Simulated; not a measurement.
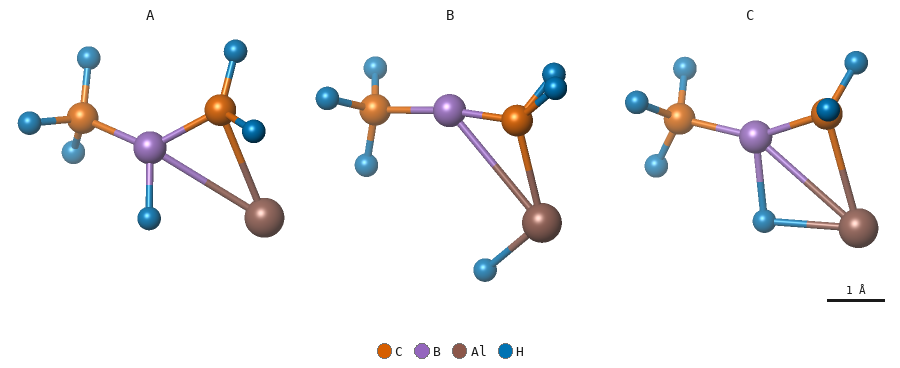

3 geometries from one relaxation of C₂H₆AlB, in shuffled order. Style: ball-and-stick. Shown at a tilt.



Computed with RKS PBE-D4/def2-SVP. Set-up: force threshold 0.03 eV/Å; at most 250 steps.

Q: Order the frames from highest to lowest energy.

A: B, C, A. They are steps 0, 6, 16, at +783.8 kJ/mol, +95.1 kJ/mol relative to the last. The largest move after the best rigid fit is that of an H atom, 1.48 Å. Largest moves by element: H 1.48 Å, B 0.67 Å, Al 0.52 Å, C 0.24 Å. Some distances before and after: B–H 2.984 → 1.272 Å, H–H 0.523 → 1.829 Å, Al–H 1.592 → 2.085 Å, Al–C 1.918 → 2.155 Å. New bonds form, among them: B–H (2.98 → 1.27 Å). Bonds break, among them: Al–H (1.59 → 2.08 Å), H–H (0.52 → 1.83 Å). Among the angles between lasting bonds that change: H–C–H 28.3° → 110.6°, Al–C–H 118.8° → 74.3°, C–B–C 172.8° → 130.6°. After 16 geometry steps the energy has fallen by 783.8 kJ/mol. The largest force component goes from 21 to 0.024 eV/Å. The run took 31 s on 2 threads of Arm Neoverse V1, on a shared host.
